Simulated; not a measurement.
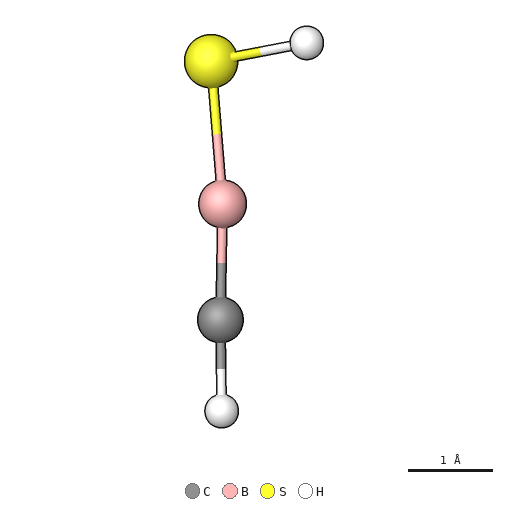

The picture shows a molecular structure as a ball-and-stick model.

The species has charge +1 and is a spin singlet. The geometry was computed by an optimisation with PBE-D4/def2-SVP. No frequency run is at hand to confirm it as a minimum.

What does the picture show?

The species is CH₂BS⁺. All atoms lie on one plane. Coordination: 1 C linear; 1 B linear; 1 S bent.

Run time: the calculation behind this (5 atoms in its input) needed 14 s on 2 threads of Arm Neoverse V1. The host was shared, so the time is rough. The program was a development build.
